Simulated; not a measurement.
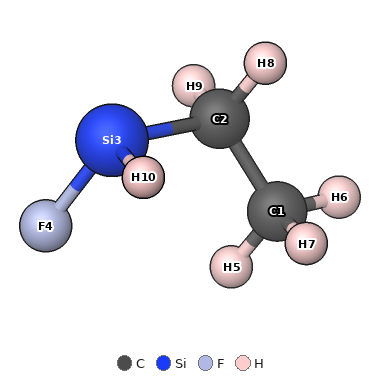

The system is C₂H₆FSi, SMILES CC[SiH]F, spin multiplicity 2; the picture shows the reference structure. First axis: dihedral C1–C2–Si3–F4. Second axis: dihedral H5–C1–C2–Si3. Nothing is relaxed (all other coordinates rigid). The scan uses a 12 × 11 grid. Energies are in meV, from the lowest grid point. Computed with UKS PBE0-D4/def2-SVP.

Its coordinates:

```xyz
10

C    -0.4551    1.0394    0.0357
C    -0.3736   -0.3930    0.5651
Si    0.9204   -1.4252   -0.3275
F     0.5950   -1.3583   -1.9306
H    -0.7024    1.0532   -1.0365
H    -1.2283    1.6189    0.5650
H     0.5004    1.5730    0.1601
H    -0.1207   -0.4096    1.6401
H    -1.3489   -0.9006    0.4741
H     2.2963   -0.8489   -0.1425
```

Range: dihedral C1–C2–Si3–F4 from −180 to 150°; dihedral H5–C1–C2–Si3 from −31 to 149°.

**What will the energy surface look like?**

The lowest grid point is at dihedral C1–C2–Si3–F4 = −60°, dihedral H5–C1–C2–Si3 = 59°. There are further wells near dihedral C1–C2–Si3–F4 = 60°, dihedral H5–C1–C2–Si3 = 59° (10 meV above the lowest at that grid point); dihedral C1–C2–Si3–F4 = −180°, dihedral H5–C1–C2–Si3 = 59° (20 meV above the lowest at that grid point). The highest grid point, dihedral C1–C2–Si3–F4 = 120°, dihedral H5–C1–C2–Si3 = 5°, lies 221 meV above the lowest. On the interpolated surface the easiest way out of the lowest well to the well at about dihedral C1–C2–Si3–F4 = 60°, dihedral H5–C1–C2–Si3 = 65° passes a barrier of about 64 meV. Round the minimum the two coordinates are nearly uncoupled.

| dihedral H5–C1–C2–Si3 ↓, dihedral C1–C2–Si3–F4 → | −180 | −150 | −120 | −90 | −60 | −30 | 0 | 30 | 60 | 90 | 120 | 150 |
| --- | --- | --- | --- | --- | --- | --- | --- | --- | --- | --- | --- | --- |
| 149 | 75 | 100 | 140 | 110 | 65 | 83 | 123 | 105 | 85 | 122 | 158 | 122 |
| 131 | 123 | 143 | 186 | 161 | 119 | 134 | 170 | 148 | 134 | 173 | 212 | 176 |
| 113 | 132 | 145 | 186 | 165 | 128 | 146 | 176 | 146 | 132 | 175 | 218 | 187 |
| 95 | 96 | 104 | 140 | 119 | 83 | 107 | 137 | 102 | 81 | 127 | 171 | 146 |
| 77 | 44 | 55 | 85 | 62 | 25 | 50 | 85 | 52 | 25 | 67 | 110 | 87 |
| 59 | 20 | 38 | 67 | 40 | 0 | 23 | 63 | 36 | 10 | 47 | 85 | 59 |
| 41 | 42 | 67 | 101 | 71 | 27 | 47 | 89 | 69 | 46 | 82 | 117 | 84 |
| 23 | 94 | 118 | 159 | 132 | 87 | 102 | 142 | 124 | 106 | 143 | 180 | 144 |
| 5 | 133 | 150 | 193 | 170 | 130 | 145 | 179 | 154 | 141 | 181 | 221 | 188 |
| −13 | 126 | 136 | 176 | 155 | 119 | 139 | 168 | 136 | 120 | 165 | 208 | 179 |
| −31 | 79 | 88 | 121 | 100 | 64 | 89 | 120 | 84 | 60 | 106 | 150 | 127 |

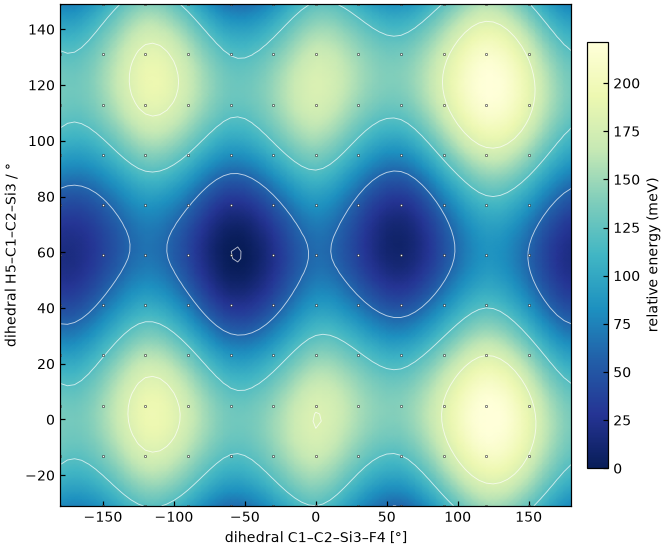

In the figure: a smooth colour map with a few white contour lines, dots at the grid points. Between grid points the surface is interpolated.

Time for the 132 points that were run: 13 min on 1 thread of Arm Neoverse V1, with other jobs on the host.
